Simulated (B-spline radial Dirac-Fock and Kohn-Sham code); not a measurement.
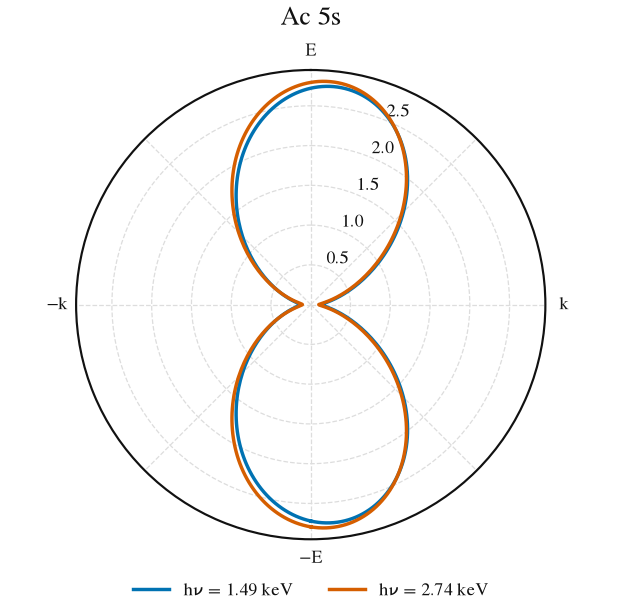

Angular distribution of photoelectrons from O1 (5s) in the plane of the polarisation E (up) and the photon direction k (right), relative to an isotropic one. Species: neutral actinium. Computed with a radial B-spline solver: a Dirac–Hartree–Slater potential; 1 + βP₂(cos θ) + (δ + γ cos²θ) sin θ cos φ with E1 and E1–E2 terms. Open shells are averaged over j.

**Is the pattern at 2.74 keV symmetric between forward and backward?**

No: 45° forward of E it is 1.3 times the value 45° backward, from the non-dipole terms.

**What are β, γ and δ at 2.74 keV?**

β = 1.794, γ = 0.475, δ = −0.002.
